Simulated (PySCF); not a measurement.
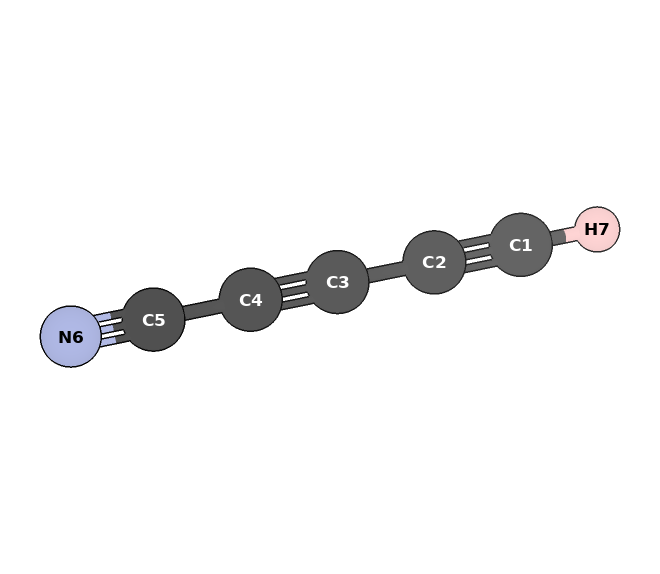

The geometry was computed by an optimisation with PBE0-D3(BJ)/def2-SVP. No frequency run is at hand to confirm it as a minimum. Method: B97-2/pcJ-1 indirect spin-spin coupling, non-relativistic, gas phase (PySCF 2.14.0). Isotopes: 13C, 1H, 15N.

Give the spin–spin coupling constants of these pairs, with the number of bonds between them: C1/C2, C4/C5, C5/N6, C1/C3, C2/C4, C1/C4, C3/H7.

| pair | bonds apart | J (Hz) |
| --- | --- | --- |
| C1, C2 | 1 | 226.6 |
| C4, C5 | 1 | 173.7 |
| C5, N6 | 1 | −20.2 |
| C1, C3 | 2 | 12.2 |
| C2, C4 | 2 | 15.8 |
| C1, C4 | 3 | 24.9 |
| C3, H7 | 3 | 9.3 |

Run time: the B97-2/pcJ-1 indirect spin-spin coupling run behind this (7 atoms in its input) took 17 s on one thread of Arm Neoverse V1, with a peak memory of 0.76 GiB. The host was shared, so the time is rough.
